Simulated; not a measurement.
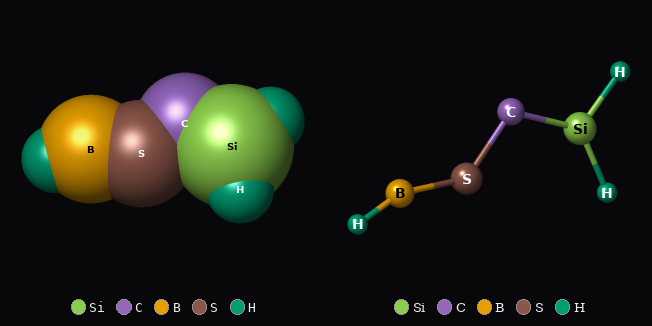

The picture comes from a calculation with the program.

Two views of one molecule.

Describe the molecule.

The molecule is CH3BSSi. This geometry has Cs symmetry. All atoms lie on one plane. Coordination: 1 Si trigonal planar; 1 C bent; 1 B bent; 1 S bent.

Time and hardware: the PBE0-D4/def2-TZVP run behind this (7 atoms in its input) needed 22 s on 2 threads of Intel Xeon 6975P-C. The host was shared, and the program was a development build.
